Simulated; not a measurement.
# Geometry relaxation, with input and output: CH6BClFP

The run: geometry relaxation of CH6BClFP. Method and program: RKS B3LYP-D4/def2-SVP.

The input holds or restrains some coordinates. It belongs to a series of runs on one base structure; here: pulled along the bonds that form and break, towards end B. Figures and captions count atoms from 1; the log counts them from 0 in places.

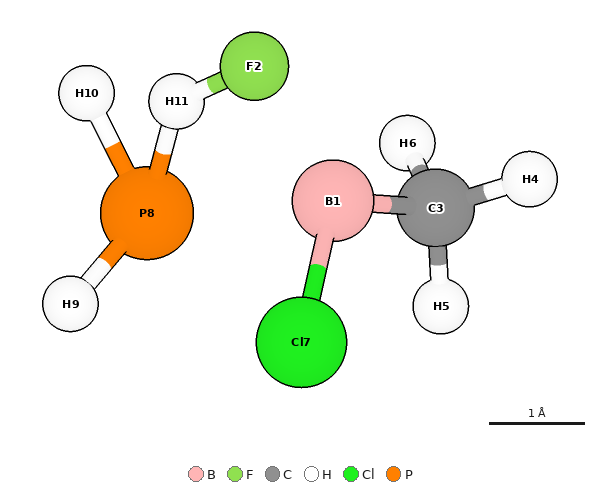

Figure 1. The starting structure (ball-and-stick view, seen at a tilt; atoms are numbered from 1 in the order of the input). Bond lengths as drawn: B–C 1.60 Å, B–Cl 1.86 Å, C–H 1.11 Å, F–H 1.07 Å and H–P 1.41 to 1.42 Å.

### The input
```yaml
crystal:
  periodic: [false, false, false]
  atoms:
    - { symbol: B, position_ang: [0.0, 0.0, 0.0] }
    - { symbol: F, position_ang: [0.0, 0.0, 1.67] }
    - { symbol: C, position_ang: [1.3856, 0.0, -0.8] }
    - { symbol: H, position_ang: [1.7152, -1.0462, -0.9702] }
    - { symbol: H, position_ang: [1.2491, 0.508, -1.7774] }
    - { symbol: H, position_ang: [2.1552, 0.5381, -0.2082] }
    - { symbol: Cl, position_ang: [-1.6108, 0.0, -0.93] }
    - { symbol: P, position_ang: [-0.2764, 2.079, 0.6969] }
    - { symbol: H, position_ang: [-1.5961, 2.5082, 0.396] }
    - { symbol: H, position_ang: [-0.0678, 2.1402, 2.1001] }
    - { symbol: H, position_ang: [-0.1407, 1.058, 1.6663] }
basis:
  gaussian: { orbitals: def2-SVP }
hamiltonian:
  xc: b3lyp
  dispersion: d4
relax:
  f_tol: 0.15
  max_steps: 25
  restrain:
    - { distance: [0, 7], at: 1.91, k: 30.0 }
    - { distance: [10, 1], at: 0.92, k: 30.0 }
    - { distance: [0, 1], at: 2.52, k: 30.0 }
    - { distance: [10, 7], at: 2.62, k: 30.0 }
```

Run as:
```bash
dft run input.yaml --threads 4 --pin off --max-ram 5120MiB --backend cpu --events-out ev --progress --plain --runs-dir out
```

### Log
```
The last accepted step is kept in [file] (removed where the run ends without a failure and the disk answers)
Engine: dft, aarch64-unknown-linux-gnu
Functional definition: B3LYP
  parameter a0 = 0.2
  parameter ax = 0.72
  parameter ac = 0.81
  exchange = (1 - a0 - ax)*slater_x + ax*b88_x + a0*exact_x
  correlation = (1 - ac)*vwn_rpa_c + ac*lyp_c
1152 factors; integrals over basis functions are off by at most 4.9e-4 eV
mean field evaluation 1: about -26322.4042 eV, gradient 4.7e1 eV
mean field evaluation 2: about -26320.2167 eV, gradient 5.5e1 eV
mean field evaluation 4: about -26327.4837 eV, gradient 2.8e0 eV
mean field evaluation 8: about -26327.5297 eV, gradient 2.3e-1 eV
mean field evaluation 16: about -26327.5299 eV, gradient 5.8e-5 eV
mean field -26327.52987771 eV, -967.5188775650 hartree, gradient 5.8e-5 eV, S^2 0.000000; 0 other end points of the search recorded, 0 dependent functions left out
the calculation of the forces begins
reference -26327.53011546 eV, -967.5188863021 hartree; 29, 29 occupied and 79, 79 virtual orbitals, 1152 factors
relax step   1: F+E_penalty+E_count = -26327.97071355 eV  Δ(F+E_penalty+E_count) = +0.000e0 eV  max|allowed force component| = 6.934e0 eV/Å  E_restraint = 34.31472084 eV  max|allowed force component, restraints' pulls added| = 3.298e1 eV/Å  Δτ_max = 0.0000 Å  (27 SCF iters, accepted)
  distance B 0 - P 7 = 2.2100 Å
  distance H 10 - F 1 = 1.0673 Å
  distance B 0 - F 1 = 1.6700 Å
  distance H 10 - P 7 = 1.4144 Å
these checks for a lower state are left out or cut short: starts, cluster_reference, orbital_swaps, neighbouring_geometries, increment
1152 factors; integrals over basis functions are off by at most 9.4e-4 eV
mean field -26329.45679714 eV, -967.5896905479 hartree, gradient 1.7e-5 eV, S^2 0.000000; 0 other end points of the search recorded, 0 dependent functions left out
[... from here on the field's lines of each further geometry are left out, up to the last ...]
relax step   2: F+E_penalty+E_count = -26329.88852570 eV  Δ(F+E_penalty+E_count) = -1.918e0 eV  max|allowed force component| = 3.782e0 eV/Å  E_restraint = 17.12801214 eV  max|allowed force component, restraints' pulls added| = 2.111e1 eV/Å  Δτ_max = 0.1939 Å  (34 SCF iters, accepted)
relax step   3: F+E_penalty+E_count = -26330.55968236 eV  Δ(F+E_penalty+E_count) = -6.712e-1 eV  max|allowed force component| = 2.947e0 eV/Å  E_restraint = 5.99818720 eV  max|allowed force component, restraints' pulls added| = 1.133e1 eV/Å  Δτ_max = 0.1947 Å  (29 SCF iters, accepted)
relax step   4: F+E_penalty+E_count = -26331.00389644 eV  Δ(F+E_penalty+E_count) = -4.442e-1 eV  max|allowed force component| = 2.568e0 eV/Å  E_restraint = 0.82907968 eV  max|allowed force component, restraints' pulls added| = 4.705e0 eV/Å  Δτ_max = 0.1948 Å  (29 SCF iters, accepted)
relax step   5: F+E_penalty+E_count = -26331.58298555 eV  Δ(F+E_penalty+E_count) = -5.791e-1 eV  max|allowed force component| = 6.774e-1 eV/Å  E_restraint = 0.02793369 eV  max|allowed force component, restraints' pulls added| = 1.852e0 eV/Å  Δτ_max = 0.1948 Å  (28 SCF iters, accepted)
relax step   6: F+E_penalty+E_count = -26331.72854683 eV  Δ(F+E_penalty+E_count) = -1.456e-1 eV  max|allowed force component| = 4.954e-1 eV/Å  E_restraint = 0.01376413 eV  max|allowed force component, restraints' pulls added| = 5.886e-1 eV/Å  Δτ_max = 0.1953 Å  (28 SCF iters, accepted)
relax step   7: F+E_penalty+E_count = -26331.79167227 eV  Δ(F+E_penalty+E_count) = -6.313e-2 eV  max|allowed force component| = 4.575e-1 eV/Å  E_restraint = 0.00811951 eV  max|allowed force component, restraints' pulls added| = 4.575e-1 eV/Å  Δτ_max = 0.1469 Å  (27 SCF iters, accepted)
relax step   8: F+E_penalty+E_count = -26331.83861970 eV  Δ(F+E_penalty+E_count) = -4.695e-2 eV  max|allowed force component| = 6.779e-1 eV/Å  E_restraint = 0.00478085 eV  max|allowed force component, restraints' pulls added| = 5.715e-1 eV/Å  Δτ_max = 0.1929 Å  (28 SCF iters, accepted)
relax step   9: F+E_penalty+E_count = -26331.88074679 eV  Δ(F+E_penalty+E_count) = -4.213e-2 eV  max|allowed force component| = 3.780e-1 eV/Å  E_restraint = 0.00302685 eV  max|allowed force component, restraints' pulls added| = 2.738e-1 eV/Å  Δτ_max = 0.2000 Å  (28 SCF iters, accepted)
the calculation of the forces begins
reference -26331.47079547 eV, -967.6637036217 hartree; 29, 29 occupied and 79, 79 virtual orbitals, 1152 factors
relax step  10: F+E_penalty+E_count = -26331.88792934 eV  Δ(F+E_penalty+E_count) = -7.183e-3 eV  max|allowed force component| = 2.851e-1 eV/Å  E_restraint = 0.00166494 eV  max|allowed force component, restraints' pulls added| = 1.019e-1 eV/Å  Δτ_max = 0.1012 Å  (29 SCF iters, accepted)
  distance B 0 - P 7 = 1.9169 Å
  distance H 10 - F 1 = 0.9267 Å
  distance B 0 - F 1 = 2.5243 Å
  distance H 10 - P 7 = 2.6198 Å
1152 factors; integrals over basis functions are off by at most 8.4e-4 eV
mean field evaluation 96: about -26331.4706 eV, gradient 5.1e-4 eV
```

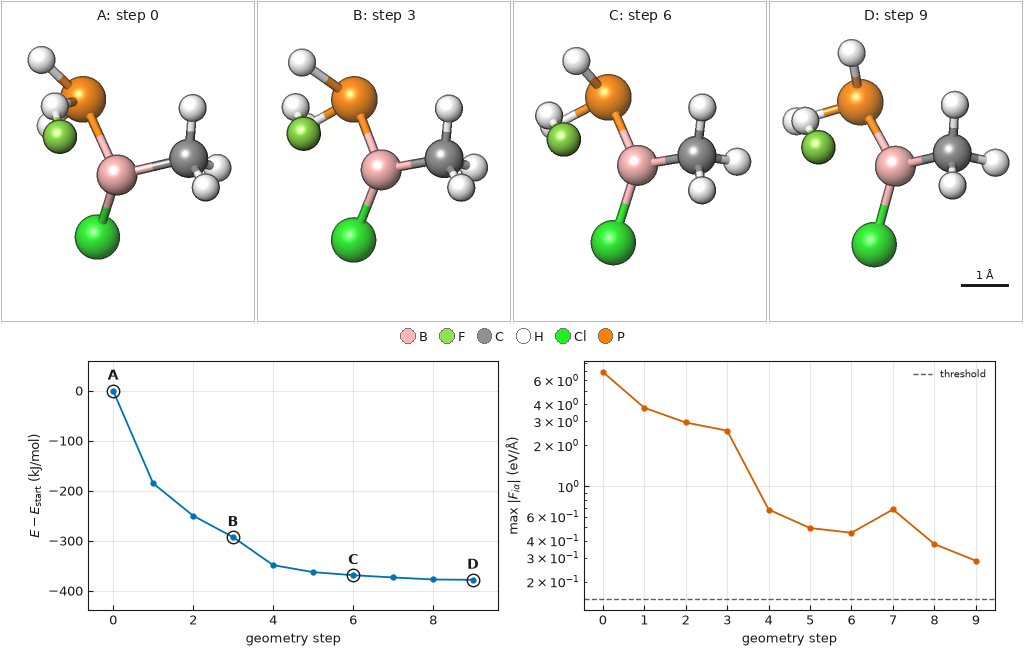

Figure 2. Frames of the restrained relaxation (ball-and-stick view, seen at a tilt) above the curves, on which the letters mark them (the first geometry is step 0 here and step 1 in the log).

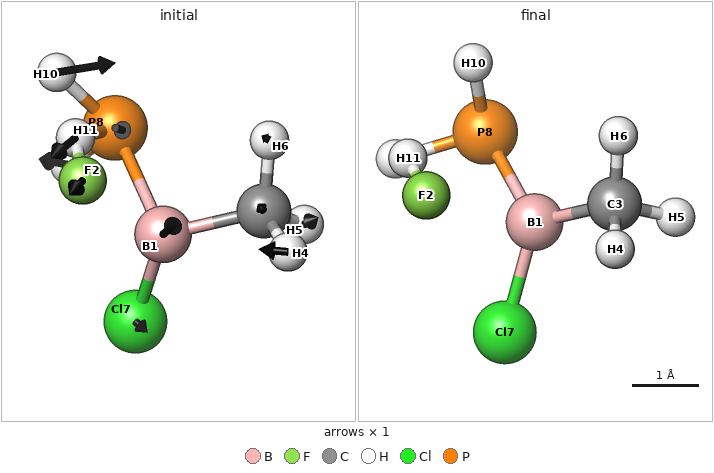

Figure 3. Before (left) and after (right) the restrained relaxation, at one scale (ball-and-stick view, seen at a tilt). The black arrows give the displacements, at true length. After 9 geometry steps the energy has fallen by 378.0 kJ/mol. The largest force component goes from 6.9 to 0.29 eV/Å. The atom that moves furthest after the best rigid fit is H10 (0.96 Å). By element the largest moves are H 0.96 Å, B 0.78 Å, P 0.56 Å, F 0.46 Å, Cl 0.28 Å, C 0.17 Å. Among the contacts that change: P8–H11 1.414 → 2.620 Å, B1–P8 2.210 → 1.917 Å, F2–H11 1.067 → 0.927 Å, B1–Cl7 1.860 → 1.777 Å. Bonds break: P8–H11 (1.41 → 2.62 Å). Among the angles that change: Cl7–B1–P8 92.8° → 116.4°, C3–B1–P8 105.4° → 121.8°, H9–P8–H10 109.4° → 97.5°. (Atoms are counted from 1 in the order of the input.)

```
mean field -26331.47055796 eV, -967.6636948934 hartree, gradient 1.8e-5 eV, S^2 0.000000; 1 other end points of the search recorded, 0 dependent functions left out
the calculation of the forces begins
reference -26331.47079547 eV, -967.6637036217 hartree; 29, 29 occupied and 79, 79 virtual orbitals, 1152 factors
Total energy: -26331.88816685 eV, -967.6790417368 hartree
Atom 0 at    -0.109753     0.643605    -0.412796 Å, force    -0.068350    -0.181589    -0.108074 eV/Å
Atom 1 at    -0.076748    -0.381708     1.893637 Å, force     0.063339    -0.285130     0.084926 eV/Å
Atom 2 at     1.331809     0.132756    -0.717291 Å, force     0.071271    -0.031759    -0.034123 eV/Å
Atom 3 at     1.393629    -0.963756    -0.633155 Å, force    -0.004362     0.017219     0.002649 eV/Å
Atom 4 at     1.566152     0.382572    -1.769419 Å, force     0.015862     0.003691    -0.002416 eV/Å
Atom 5 at     2.111098     0.585269    -0.085671 Å, force    -0.004711     0.006273    -0.010911 eV/Å
Atom 6 at    -1.512958    -0.227829    -1.068894 Å, force     0.025545     0.047719     0.005148 eV/Å
Atom 7 at    -0.436787     2.413030     0.247995 Å, force    -0.060138     0.211062     0.047740 eV/Å
Atom 8 at    -1.628946     2.229332     1.006605 Å, force     0.021130    -0.013988    -0.012957 eV/Å
Atom 9 at     0.475340     2.466019     1.343468 Å, force     0.006207    -0.007869     0.005843 eV/Å
Atom 10 at    -0.299536     0.506010     2.039022 Å, force    -0.065792     0.234370     0.022174 eV/Å
Dipole moment:     0.147414     0.222802     0.194320 e Å
```

### Trajectory as extended XYZ (Å, eV, eV/Å), 10 frames, from step=1 to step=10
```
11
Properties=species:S:1:pos:R:3:forces:R:3 step=1 energy=-26327.97071
B     0.0000    0.0000    0.0000   -0.9111   4.2828  -0.1642
F     0.0000    0.0000    1.6700    1.1923  -6.9340   0.4423
C     1.3856    0.0000   -0.8000   -0.3379  -1.0734   0.9698
H     1.7152   -1.0462   -0.9702    0.2016   0.2313  -0.1828
H     1.2491    0.5080   -1.7774   -0.0657  -0.2027   0.3845
H     2.1552    0.5381   -0.2082   -0.1344  -0.2535  -0.2618
Cl   -1.6108    0.0000   -0.9300    0.7027  -1.5496   0.5466
P    -0.2764    2.0790    0.6969    0.9491   6.2011  -5.3492
H    -1.5961    2.5082    0.3960   -0.1970  -0.3264   0.9121
H    -0.0678    2.1402    2.1001   -0.1391   0.8922   0.5457
H    -0.1407    1.0580    1.6663   -1.2605  -1.2677   2.1570
11
Properties=species:S:1:pos:R:3:forces:R:3 step=2 energy=-26329.88853
B    -0.0131    0.1246   -0.0965   -1.1254   3.7824   0.0947
F     0.0123   -0.0707    1.8129    0.2839  -2.1205  -0.0709
C     1.3885   -0.0050   -0.8005   -0.2124  -0.7247   0.6956
H     1.7162   -1.0466   -0.9715    0.0455   0.1275  -0.1183
H     1.2513    0.5052   -1.7745    0.1316  -0.1392   0.1711
H     2.1545    0.5353   -0.2105   -0.0743  -0.1922  -0.2387
Cl   -1.6193   -0.0175   -0.9361    0.4031  -1.4592   0.1498
P    -0.2584    2.1737    0.5485    1.9137   1.3890  -0.6200
H    -1.6082    2.5109    0.3990   -0.6229  -0.3591   0.5489
H    -0.0734    2.1506    2.0655   -0.4243   0.4668  -1.1971
H    -0.1370    0.9248    1.8072   -0.3184  -0.7708   0.5849
11
Properties=species:S:1:pos:R:3:forces:R:3 step=3 energy=-26330.55968
B    -0.0331    0.2594   -0.2053   -0.6778   2.7159   0.1833
F     0.0152   -0.1102    1.9436    0.3662  -2.9467   0.0239
C     1.3875   -0.0089   -0.7978   -0.2761  -0.2994   0.4032
H     1.7146   -1.0462   -0.9713   -0.1448   0.0301  -0.0503
H     1.2551    0.5029   -1.7736    0.3542  -0.1123  -0.0005
H     2.1537    0.5339   -0.2133   -0.0637  -0.1452  -0.2065
Cl   -1.6233   -0.0357   -0.9407    0.0506  -1.2801  -0.1904
P    -0.2301    2.2363    0.4091    1.3194   0.2780   1.6958
H    -1.6165    2.5040    0.4029   -0.3046  -0.3873   0.2288
H    -0.0806    2.1520    2.0354   -0.2452   0.5731  -2.3118
H    -0.1291    0.7978    1.9546   -0.3783   1.5739   0.2246
11
Properties=species:S:1:pos:R:3:forces:R:3 step=4 energy=-26331.00390
B    -0.0533    0.4148   -0.2966   -0.0838   0.7413   0.1776
F     0.0231   -0.1984    2.0512    0.2542  -1.9525  -0.0720
C     1.3771   -0.0063   -0.7917   -0.5007   0.2764   0.1982
H     1.7009   -1.0442   -0.9687   -0.4088   0.0130   0.0809
H     1.2703    0.5004   -1.7767    0.4966  -0.0835  -0.1149
H     2.1524    0.5315   -0.2185   -0.0142  -0.0896  -0.1599
Cl   -1.6228   -0.0694   -0.9477    0.0627  -0.8241  -0.2010
P    -0.2022    2.2952    0.3101    0.3354   0.4098   2.5677
H    -1.6166    2.4907    0.4040    0.1217  -0.2744  -0.0505
H    -0.0820    2.1720    1.9556    0.0202   0.4127  -2.5256
H    -0.1336    0.6990    2.1224   -0.2832   1.3709   0.0995
11
Properties=species:S:1:pos:R:3:forces:R:3 step=5 energy=-26331.58299
B    -0.0659    0.5364   -0.3101    0.0283  -0.5457  -0.1818
F     0.0294   -0.3040    2.0719   -0.1157   0.4378   0.1795
C     1.3473    0.0300   -0.7784   -0.2278   0.4256  -0.0898
H     1.6183   -1.0292   -0.9335   -0.4811   0.0938   0.1721
H     1.3176    0.5061   -1.7887    0.3317  -0.1107   0.0425
H     2.1555    0.5337   -0.2238    0.0348  -0.0540  -0.0526
Cl   -1.5940   -0.1375   -0.9415    0.3294  -0.1495   0.0688
P    -0.1871    2.3585    0.3329   -0.2626   0.5740   0.3720
H    -1.6093    2.4717    0.3957    0.0927  -0.0099   0.0314
H    -0.0471    2.2135    1.7685    0.1911   0.0160  -0.3604
H    -0.1516    0.6062    2.2505    0.0791  -0.6774  -0.1817
11
Properties=species:S:1:pos:R:3:forces:R:3 step=6 energy=-26331.72855
B    -0.0717    0.6129   -0.3119    0.4954  -0.4284  -0.0724
F     0.0575   -0.3954    2.0101   -0.0045   0.0369   0.0910
C     1.3271    0.0794   -0.7533    0.2014   0.1742  -0.2909
H     1.4822   -1.0171   -0.8250   -0.2681   0.3455   0.0963
H     1.3902    0.4929   -1.7933    0.1402  -0.2012   0.2281
H     2.1640    0.5388   -0.2023    0.0011  -0.0651   0.0047
Cl   -1.5142   -0.2240   -0.8348   -0.4944  -0.2199  -0.2070
P    -0.2259    2.4311    0.3058   -0.2019   0.4623   0.1446
H    -1.6434    2.5016    0.4448    0.0443  -0.0096   0.1182
H     0.0489    2.2682    1.7067    0.1013  -0.0086  -0.1471
H    -0.2016    0.4968    2.0967   -0.0148  -0.0862   0.0345
11
Properties=species:S:1:pos:R:3:forces:R:3 step=7 energy=-26331.79167
B    -0.0918    0.6129   -0.3437    0.1621  -0.1729  -0.2073
F     0.0722   -0.3370    1.9829   -0.0306  -0.0193   0.1089
C     1.3192    0.1036   -0.7494    0.4240  -0.1794  -0.3768
H     1.3972   -1.0063   -0.7974   -0.0217   0.4575   0.0029
H     1.4787    0.5039   -1.7881   -0.0573  -0.2710   0.3995
H     2.1509    0.5121   -0.1475   -0.1261  -0.0821   0.0054
Cl   -1.5080   -0.2635   -0.9262   -0.2097   0.0066  -0.0312
P    -0.2774    2.4251    0.2831   -0.3367   0.2709   0.2277
H    -1.6797    2.4441    0.5749    0.1780  -0.0036   0.0897
H     0.1723    2.2512    1.6398    0.0172   0.0835  -0.2092
H    -0.2202    0.5392    2.1151    0.0008  -0.0903  -0.0095
11
Properties=species:S:1:pos:R:3:forces:R:3 step=8 energy=-26331.83862
B    -0.1020    0.6248   -0.3794   -0.0366  -0.2705  -0.1407
F     0.0370   -0.3449    1.9468    0.0000  -0.1051   0.1086
C     1.3271    0.1124   -0.7327    0.2455  -0.0343  -0.3239
H     1.3934   -0.9923   -0.7511   -0.0059   0.2278   0.0036
H     1.5321    0.4748   -1.7721   -0.0458  -0.1771   0.3032
H     2.1360    0.5204   -0.0998   -0.1528  -0.0541  -0.0301
Cl   -1.5283   -0.2651   -0.9625    0.1024   0.1359   0.0098
P    -0.3392    2.4281    0.2471   -0.4256   0.1752   0.6779
H    -1.6970    2.3716    0.7529    0.4843   0.0004  -0.1397
H     0.3170    2.3257    1.5414   -0.1448   0.0607  -0.4816
H    -0.2628    0.5297    2.0531   -0.0208   0.0410   0.0130
11
Properties=species:S:1:pos:R:3:forces:R:3 step=9 energy=-26331.88075
B    -0.1166    0.6265   -0.3946    0.0733  -0.1180  -0.2503
F    -0.0229   -0.3527    1.9288    0.0352  -0.2210   0.0773
C     1.3242    0.1230   -0.7207    0.0281   0.0581   0.0098
H     1.3920   -0.9729   -0.7020    0.0065  -0.0741   0.0048
H     1.5572    0.4441   -1.7534    0.0090  -0.0135  -0.0301
H     2.1011    0.5457   -0.0681    0.0342   0.0094   0.0332
Cl   -1.5132   -0.2483   -1.0455   -0.0706   0.0125   0.0189
P    -0.4039    2.4199    0.2321   -0.1498   0.0939   0.3780
H    -1.6526    2.2762    0.9230    0.1609   0.0231  -0.0981
H     0.4330    2.3937    1.4004   -0.0738   0.0544  -0.1664
H    -0.2852    0.5301    2.0434   -0.0530   0.1753   0.0229
11
Properties=species:S:1:pos:R:3:forces:R:3 step=10 energy=-26331.88793
B    -0.1098    0.6436   -0.4128   -0.0683  -0.1816  -0.1081
F    -0.0767   -0.3817    1.8936    0.0633  -0.2851   0.0849
C     1.3318    0.1328   -0.7173    0.0713  -0.0318  -0.0341
H     1.3936   -0.9638   -0.6332   -0.0044   0.0172   0.0026
H     1.5662    0.3826   -1.7694    0.0159   0.0037  -0.0024
H     2.1111    0.5853   -0.0857   -0.0047   0.0063  -0.0109
Cl   -1.5130   -0.2278   -1.0689    0.0255   0.0477   0.0051
P    -0.4368    2.4130    0.2480   -0.0601   0.2111   0.0477
H    -1.6289    2.2293    1.0066    0.0211  -0.0140  -0.0130
H     0.4753    2.4660    1.3435    0.0062  -0.0079   0.0058
H    -0.2995    0.5060    2.0390   -0.0658   0.2344   0.0222
```

### Results in brief

| quantity | value |
| --- | --- |
| outcome | converged under the restraints of the input |
| total energy | −26331.8882 eV |
| mean-field energy | −26331.4708 eV |
| largest force (length of the vector) at the end, held atoms and coordinates included | 0.304 eV/Å |
| hardware | 4 threads of Arm Neoverse V1, 24 GiB of memory available, shared host |
| wall time | 22 s (CPU time 82 s) |
| peak memory | 0.25 GiB |
